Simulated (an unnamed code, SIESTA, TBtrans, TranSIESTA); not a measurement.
# Transport through 3 layers of BaO(001) between Ca(100) leads (relaxed at zero bias, lead layers held), part 3 of 6

Aim: how much does the transmission of 3 layers of BaO(001) between Ca(100) leads (relaxed at zero bias, lead layers held) hang on the level of theory, and what does each level cost? The current runs along the third cell vector; the first and last atoms are layers of the leads.

SIESTA 5.4.2, the unnamed code, TranSIESTA 5.4.2 and TBtrans 5.4.2; PBE, numerical atomic orbitals (DZP), PseudoDojo norm-conserving files converted to PSML; other levels are named step by step (the session's first sound run).

So far, transmission at the Fermi level: step 3 (the same cell by plane waves) 0.0726.

## Step 5: Self-consistent junction, 0 V, case PBE, DZP

This step: PBE, numerical atomic orbitals (DZP), PseudoDojo norm-conserving files converted to PSML; open system by non-equilibrium Green functions (TranSIESTA 5.4.2).

System of this step: 3 layers of BaO(001) between Ca(100) leads as built, then relaxed. The cell holds 19 atoms: 13 Ca, 3 O and 3 Ba. Cell: a = 3.903 Å, b = 3.903 Å, c = 43.520 Å, α = 90.0°, β = 90.0°, γ = 90.0°. Regions: left electrode layer, 4 atoms (4 Ca); scattering region, 11 atoms (5 Ca, 3 O and 3 Ba); right electrode layer, 4 atoms (4 Ca). The structure's axis is c.

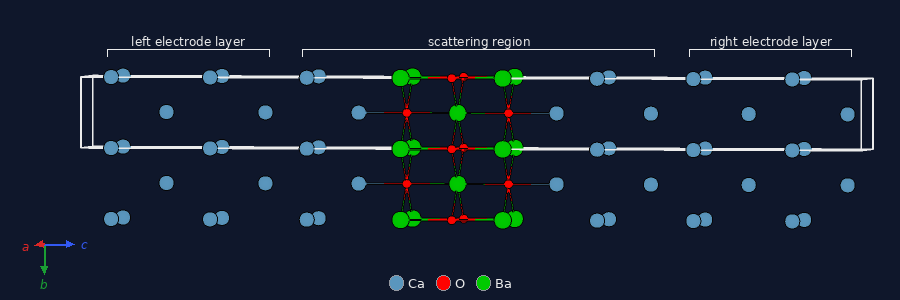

The cell of this step (calcium blue, oxygen red, barium green). 1×2×1 cells are drawn. Some periodic images of atoms are drawn too.

The scattering region is made self-consistent with the leads attached; the density comes from a contour in the complex plane, and the charge is free to flow in or out.

The input, DEV.fdf:

```
SystemLabel DEV
NumberOfAtoms 19
NumberOfSpecies 3
%block ChemicalSpeciesLabel
  1 20 Ca
  2 8 O
  3 56 Ba
%endblock ChemicalSpeciesLabel
LatticeConstant 1.0 Ang
%block LatticeVectors
  3.903229 0.000000 0.000000
  0.000000 3.903229 0.000000
  0.000000 0.000000 43.520000
%endblock LatticeVectors
AtomicCoordinatesFormat Ang
%block AtomicCoordinatesAndAtomicSpecies
  0.000000 0.000000 1.380000 1
  1.951615 1.951615 4.140000 1
  0.000000 0.000000 6.900000 1
  1.951615 1.951615 9.660000 1
  0.000000 0.000000 12.294700 1
  1.951615 1.951615 14.857357 1
  1.951615 1.951615 17.544282 2
  0.000001 0.000001 17.529028 3
  0.000001 0.000001 20.381144 2
  1.951615 1.951615 20.379304 3
  1.951615 1.951615 23.216707 2
  0.000001 0.000001 23.229315 3
  1.951615 1.951615 25.904174 1
  0.000000 0.000000 28.491319 1
  1.951615 1.951615 31.163387 1
  0.000000 0.000000 33.860000 1
  1.951615 1.951615 36.620000 1
  0.000000 0.000000 39.380000 1
  1.951615 1.951615 42.140000 1
%endblock AtomicCoordinatesAndAtomicSpecies
XC.Functional GGA
XC.Authors PBE
PAO.BasisSize DZP
PAO.EnergyShift 0.01 Ry
PAO.SplitNorm 0.15
Mesh.Cutoff 300 Ry
ElectronicTemperature 300 K
Spin non-polarized
MaxSCFIterations 200
SCF.MustConverge true
SCF.DM.Tolerance 0.002
SCF.H.Tolerance 0.03 eV
TS.SCF.DM.Tolerance 0.0001
TS.SCF.H.Tolerance 2.205e-04 Ry
SCF.Mixer.Method Pulay
SCF.Mixer.Weight 0.05
SCF.Mixer.History 10
WriteMullikenPop 1
%block kgrid.MonkhorstPack
  8 0 0 0.0
  0 8 0 0.0
  0 0 2 0.0
%endblock kgrid.MonkhorstPack
%block TS.Elecs
  Left
  Right
%endblock TS.Elecs
%block TS.Elec.Left
  HS ELEC.TSHS
  DM-init bulk
  chemical-potential Left
  semi-inf-direction -A3
  electrode-position 1
  bulk true
  Eta 0.0001 eV
  Out-of-core true
  tbt.Out-of-core false
%endblock TS.Elec.Left
%block TS.Elec.Right
  HS ELEC.TSHS
  DM-init bulk
  chemical-potential Right
  semi-inf-direction +A3
  electrode-position end -1
  bulk true
  Eta 0.0001 eV
  Out-of-core true
  tbt.Out-of-core false
%endblock TS.Elec.Right
%block TS.ChemPots
  Left
  Right
%endblock TS.ChemPots
%block TS.ChemPot.Left
  mu V/2
  contour.eq
    begin
      C-Left
      T-Left
    end
%endblock TS.ChemPot.Left
%block TS.Contour.C-Left
  part circle
  from -70.0 eV + V/2 to -10 kT + V/2
  points 40
  method g-legendre
%endblock TS.Contour.C-Left
%block TS.Contour.T-Left
  part tail
  from prev to inf
  points 10
  method g-fermi
%endblock TS.Contour.T-Left
%block TS.ChemPot.Right
  mu -V/2
  contour.eq
    begin
      C-Right
      T-Right
    end
%endblock TS.ChemPot.Right
%block TS.Contour.C-Right
  part circle
  from -70.0 eV - V/2 to -10 kT - V/2
  points 40
  method g-legendre
%endblock TS.Contour.C-Right
%block TS.Contour.T-Right
  part tail
  from prev to inf
  points 10
  method g-fermi
%endblock TS.Contour.T-Right
TS.Elecs.Neglect.Principal true
TS.Contours.Eq.Pole 2.5 eV
%block TS.Contours.nEq
  neq
%endblock TS.Contours.nEq
%block TS.Contour.nEq.neq
  part line
  from -|V|/2 - 5 kT to |V|/2 + 5 kT
  delta 0.02 eV
  method mid-rule
%endblock TS.Contour.nEq.neq
Diag.ParallelOverK true
SaveElectrostaticPotential true
DM.UseSaveDM true
SolutionMethod transiesta
TS.Voltage 0 eV
TS.SCF.dQ.Converge false
TS.Contours.nEq.Eta 0.005 eV
```

The run is started by

```bash
$ OMP_NUM_THREADS=1 mpirun -n 4 siesta DEV.fdf > dzp.scf0.out
```

The log of the run:

```text
[set-up: chosen lines alone; mixer, timer, moment and ruler lines and repeats of a warning are left out throughout]
                           *  WELCOME TO SIESTA  *
reinit: Reading from file DEV.fdf
reinit: System Label: DEV
Semicore shell(s) with  8 electrons included in the valence for Ca
Semicore shell(s) with  8 electrons included in the valence for Ba
# WARNING: This information might be incomplete!
siesta: System type = bulk
initatomlists: Number of atoms, orbitals, and projectors:     19   183   327
redata: Spin configuration                          = none
redata: Mesh Cutoff                                 =   300.0000 Ry
redata: Max. number of SCF Iter                     =      200
Total number of electrons:   178.000000
siesta: k-grid: Number of k-points = 77
Electrode: Left has very few k-points in the semi-infinite direction, at least 20 is recommended.
ts: Voltage                                         =    0.0000 Volts
ts: Electronic temperature                          =  300.000000 K
ts: Solution method                                 =    BTD
ts:           >> Electrodes <<
ts: >> Left
ts:   Semi-infinite direction for electrode         = negative wrt. E3
ts:   Chemical shift                                =    0.000000 eV
ts:   Electronic temperature                        =  300.000000 K
ts:   Bulk H, S in electrode region                 =    T
ts: >> Right
ts:   Semi-infinite direction for electrode         = positive wrt. E3
ts:   Chemical shift                                =    0.000000 eV
ts:   Electronic temperature                        =  300.000000 K
ts:   Bulk H, S in electrode region                 =    T
ts:            >> Residual contour <<
ts:    Number of poles                              =   16
ts:          >> Equilibrium contour <<
 Left principal cell is perfect!
 Right principal cell is perfect!
Attempting to read DM, EDM from TSDE file... Failed...
Attempting to read DM from file... Failed...
transiesta: Initialization run using siesta
InitMesh: MESH = 48 x 48 x 480 = 1105920
InitMesh: Mesh cutoff (required, used) =   300.000   336.207 Ry
[...]
iscf     Eharris(eV)        E_KS(eV)     FreeEng(eV)     dDmax    Ef(eV) dHmax(eV)
   scf:    1   -17204.272176   -17296.816912   -17296.836571  1.155783 -3.079809 48.920778
   scf:    2   -17142.352120   -17259.049508   -17259.069380  0.760782 -2.549548 92.476952
   scf:    3   -17287.863625   -17305.855084   -17305.875328  0.678165 -3.159192 31.756834
   scf:    4   -17312.985029   -17310.058414   -17310.077980  0.197907 -3.108940 25.906183
   scf:    5   -17311.418288   -17312.064750   -17312.083704  0.116767 -3.107986 21.617424
   scf:    6   -17318.512814   -17317.149270   -17317.167411  0.346118 -3.070333  7.387697
   scf:    7   -17317.852178   -17317.573242   -17317.590951  0.100611 -3.140906  5.626371
   scf:    8   -17317.845496   -17317.774211   -17317.792174  0.095031 -3.178439  1.653740
   scf:    9   -17317.855805   -17317.839495   -17317.857469  0.040145 -3.202530  1.960409
   scf:   10   -17317.909851   -17317.894214   -17317.912105  0.049468 -3.204529  1.412193
   scf:   11   -17317.889067   -17317.904942   -17317.923091  0.043626 -3.269387  1.969999
   scf:   12   -17317.932151   -17317.942754   -17317.960998  0.041413 -3.277342  1.027793
   scf:   13   -17317.948219   -17317.947100   -17317.965307  0.005793 -3.274795  0.218952
   scf:   14   -17317.950757   -17317.949818   -17317.967906  0.009477 -3.274318  0.165898
   scf:   15   -17317.950131   -17317.950034   -17317.968116  0.001556 -3.275338  0.027158
SCF Convergence by DM+H criterion
max |DM_out - DM_in|         :     0.0015560527
max |H_out - H_in|      (eV) :     0.0271580875
SCF cycle converged after 15 iterations
[...]
*  WELCOME TO TRANSIESTA  *
[...]
transiesta: Initializing bulk DM in electrodes.
[...]
transiesta: Charge distribution, target =    178.00000
Total charge                  [Q]  :    177.95201
Device                        [D]  :     97.85053
Left                          [E1] :    39.70857
Left                 / device [C1] :     0.15717
Right                         [E2] :    39.70857
Right                / device [C2] :     0.23573
Other                         [O]  :      0.29143
Excess charge                [dQ]  : -4.79932E-02
ts-q:         D        E1        C1        E2        C2         dQ
ts-q:    97.981    39.709     0.552    39.709     0.494  0.735E+00
[...]
iscf     Eharris(eV)        E_KS(eV)     FreeEng(eV)     dDmax    Ef(eV) dHmax(eV)
ts-scf:    1   -20865.607138   -20866.827416   -20866.827416  0.164310 -3.275338 12.795958
ts-q:    97.583    39.709    -1.350    39.709     0.124 -0.193E+01
ts-scf:    2   -20658.594066   -20807.939339   -20807.939339  0.557134 -3.275338 65.612435
ts-q:    97.676    39.709     0.410    39.709    -0.278 -0.484E+00
ts-scf:    3   -20821.802177   -20849.951291   -20849.951291  0.468380 -3.275338 28.658568
ts-q:    97.828    39.709     0.418    39.709     0.353  0.307E+00
ts-scf:    4   -20870.004336   -20865.123122   -20865.123122  0.193304 -3.275338  6.236854
ts-q:    97.756    39.709     0.391    39.709     0.342  0.197E+00
ts-scf:    5   -20864.180038   -20864.612770   -20864.612770  0.045516 -3.275338  4.381818
ts-q:    97.706    39.709     0.277    39.709     0.274 -0.343E-01
ts-scf:    6   -20860.843260   -20862.875430   -20862.875430  0.053920 -3.275338  0.909754
ts-q:    97.740    39.709     0.356    39.709     0.335  0.139E+00
ts-scf:    7   -20865.536758   -20864.332021   -20864.332021  0.035240 -3.275338  2.400214
ts-q:    97.685    39.709     0.140    39.709     0.210 -0.256E+00
ts-scf:    8   -20855.910421   -20860.752613   -20860.752613  0.062126 -3.275338  5.761430
ts-q:    97.688    39.709     0.223    39.709     0.245 -0.136E+00
ts-scf:    9   -20863.553648   -20862.163084   -20862.163084  0.020469 -3.275338  2.740053
ts-q:    97.680    39.709     0.248    39.709     0.322 -0.416E-01
ts-scf:   10   -20864.138925   -20863.184211   -20863.184211  0.019579 -3.275338  3.278129
ts-q:    97.686    39.709     0.267    39.709     0.324 -0.147E-01
ts-scf:   11   -20863.728925   -20863.458514   -20863.458514  0.005512 -3.275338  2.383737
ts-q:    97.702    39.709     0.337    39.709     0.284  0.315E-01
ts-scf:   12   -20864.000583   -20863.861641   -20863.861641  0.025424 -3.275338  1.996731
ts-q:    97.699    39.709     0.329    39.709     0.291  0.273E-01
ts-scf:   13   -20863.857769   -20863.862326   -20863.862326  0.004501 -3.275338  1.387563
ts-q:    97.696    39.709     0.307    39.709     0.311  0.233E-01
ts-scf:   14   -20863.804164   -20863.850864   -20863.850864  0.007478 -3.275338  0.284420
ts-q:    97.698    39.709     0.315    39.709     0.307  0.285E-01
ts-scf:   15   -20863.925429   -20863.890055   -20863.890055  0.003250 -3.275338  0.411381
ts-q:    97.696    39.709     0.306    39.709     0.304  0.147E-01
ts-scf:   16   -20863.643935   -20863.767642   -20863.767642  0.002648 -3.275338  0.033535
ts-q:    97.696    39.709     0.306    39.709     0.305  0.153E-01
ts-scf:   17   -20863.777877   -20863.772776   -20863.772776  0.000184 -3.275338  0.004739
ts-q:    97.696    39.709     0.306    39.709     0.305  0.155E-01
ts-scf:   18   -20863.772039   -20863.772409   -20863.772409  0.000098 -3.275338  0.001034
SCF Convergence by DM+H criterion
max |DM_out - DM_in|         :     0.0000982359
max |H_out - H_in|      (eV) :     0.0010341303
     Q(TS) - Q(dev)          :     0.0154828204
SCF cycle converged after 18 iterations
[...]
siesta: E_KS(eV) =           -17318.1351
[...]
Max    1.087351    constrained
[...]
Max    1.041406    constrained
[...]
transiesta: Charge distribution, target =    178.00000
Total charge                  [Q]  :    178.01548
Device                        [D]  :     97.69628
Left                          [E1] :    39.70857
Left                 / device [C1] :     0.30585
Right                         [E2] :    39.70857
Right                / device [C2] :     0.30478
Other                         [O]  :      0.29143
Excess charge                [dQ]  :  1.54828E-02
[...]
siesta: Final energy (eV):
siesta:  Band Struct. =   -4280.159752
siesta:       Kinetic =    6036.615021
siesta:       Hartree =    8664.734785
siesta:         Edftu =       0.000000
siesta:       Eso     =       0.000000
siesta:    Ext. field =       0.000000
siesta:         Exch. =   -3213.658988
siesta:         Corr. =    -242.429411
siesta:     Bulk bias =       0.000000
siesta:   Exch.-corr. =   -3456.088399
siesta:  Ion-electron =  -24416.848934
siesta:       Ion-ion =   -4146.547566
siesta:       Ekinion =       0.000000
siesta: D3 dispersion =       0.000000
siesta:         Total =  -17318.135094
ts:         E-dN  =       0.000000
ts:     Band Stru =   -2117.769596
ts:       Kinetic =    3215.752611
ts:      Ion-elec =  -25141.623840
ts:         Total =  -20863.772409
siesta:         Fermi =      -3.275338
siesta: Atomic forces (eV/Ang):
siesta:      1    0.000001    0.000001    0.002092
siesta:      2   -0.000001   -0.000001    0.003949
siesta:      3    0.000001    0.000001   -0.183047
siesta:      4   -0.000001   -0.000001    1.087351
siesta:      5    0.000000    0.000002   -1.041406
siesta:      6    0.000000    0.000000   -0.027394
siesta:      7    0.000001    0.000002    0.020260
siesta:      8   -0.000001   -0.000003   -0.005891
siesta:      9   -0.000001   -0.000001   -0.000095
siesta:     10    0.000002    0.000003    0.004533
siesta:     11    0.000002    0.000002   -0.020477
siesta:     12   -0.000001   -0.000003    0.003695
siesta:     13    0.000000   -0.000000    0.039883
siesta:     14    0.000001    0.000002    0.023176
siesta:     15   -0.000001   -0.000001    0.626171
siesta:     16    0.000001    0.000001   -0.644949
siesta:     17   -0.000001   -0.000001    0.113793
siesta:     18    0.000001    0.000001   -0.001569
siesta:     19   -0.000001   -0.000001   -0.000215
siesta: ----------------------------------------
siesta:    Tot    0.000002    0.000002   -0.000140
[...]
WARNING: BASIS_ENTHALPY and BASIS_HARRIS_ENTHALPY files are deprecated. They will be removed in future releases.
[...]
Mulliken Atomic Populations:
Atom #   charge [q] valence [e]  Species
     1    -0.000000   10.000000  Ca
     2    -0.000000   10.000000  Ca
     3     0.003176    9.996824  Ca
     4    -0.010388   10.010388  Ca
     5     0.128787    9.871213  Ca
     6    -0.304264   10.304264  Ca
     7    -0.930088    6.930088  O
     8     1.103728    8.896272  Ba
     9    -1.016554    7.016554  O
    10     1.016341    8.983659  Ba
    11    -0.929243    6.929243  O
    12     1.105613    8.894387  Ba
    13    -0.285957   10.285957  Ca
    14     0.077907    9.922093  Ca
    15     0.032133    9.967867  Ca
    16    -0.008657   10.008657  Ca
    17     0.001982    9.998018  Ca
    18    -0.000000   10.000000  Ca
    19     0.000000   10.000000  Ca
--------------------
 Total    -0.015483
[...]
Job completed
Job completed
```

Numbers from this step:

```yaml
orbitals: 183
excess_charge_of_the_open_region: 0.0155 e
```

The potential energy less E_F, planar mean oscillates, so the rows of the table below give means over windows of 2.72 Å about each position, cut where the curve ends. Its first 14 maxima inside the range that stand out by 2 % of the span (Å: eV): 2.7: 0.0356, 5.5: 0.113, 8.3: 0.208, 11.1: -0.0770, 13.5: -0.655, 16.1: -1.92, 19.0: -2.29, 21.8: -2.26, 24.7: -1.92, 27.2: -0.551, 29.7: -0.361, 32.5: -0.0249, 35.3: 0.0886, 38.1: -0.00203. Its first 14 minima: 1.5: -12.5, 4.2: -12.6, 7.0: -12.3, 9.7: -12.4, 12.3: -12.5, 14.8: -12.6, 17.6: -20.3, 20.3: -20.2, 23.2: -20.4, 25.8: -12.8, 28.5: -12.7, 31.2: -12.6, 33.8: -12.5, 36.6: -12.7.

Electrostatic, planar mean. Table of potential energy less E_F, planar mean by z; means over each step:

```
z (Å)  potential energy less E_F, planar mean (eV)
 1.36                                        -4.67
 4.08                                        -4.62
 6.80                                        -4.54
 9.52                                        -4.49
12.24                                        -4.68
14.96                                        -5.35
17.68                                        -9.32
20.40                                        -9.41
23.12                                        -9.32
25.84                                        -5.33
28.56                                        -4.85
31.28                                        -4.70
34.00                                        -4.59
36.72                                        -4.63
39.44                                        -4.68
42.16                                        -4.85
```

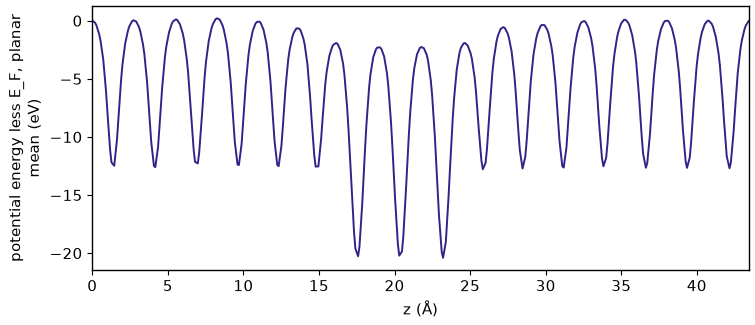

Potential energy less E_F, planar mean, plotted against z.

The open region is not held to a fixed charge; it ends 0.015 electron over neutrality, which is small.

(Continued in part 4 of 6.)

[Logs are printed without paths, hosts, clocks, repeated set-up lines and the standing remarks that a program may print on its own settings, such as how far it seeks lower states.]

[Hosts, paths, dates, database ids (printed as entryN), source tags and the programs' standing remarks are cut or masked in the printed files.]

[The hand estimate by Mott's formula is printed only where it lies within 25 % of the full integral.]
